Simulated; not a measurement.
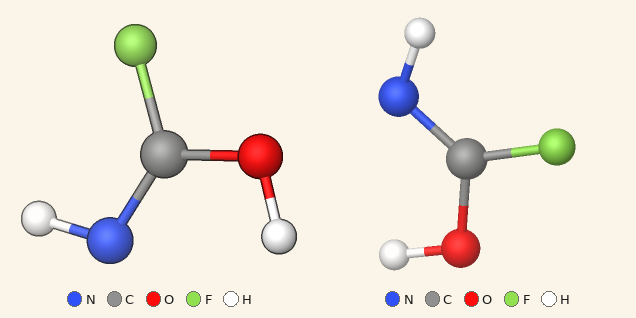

Figure made from data computed with an electronic-structure code.

Two views of one molecule.

Charge +1, doublet. Geometry: the geometry of the neutral molecule.

Description:

It has 6 atoms: 1 carbon, 2 hydrogen, 1 fluorine, 1 nitrogen and 1 oxygen (CH₂FNO⁺). It is an open-shell species. All atoms lie on one plane. Coordination: 1 N bent; 1 C trigonal planar; 1 O bent.

Time and hardware: a run of the PBE-D4/def2-TZVPP calculation behind this (6 atoms in its input) took 5.5 s on 2 threads of Arm Neoverse V2. The host was shared, so the time is rough. The program was a development build.
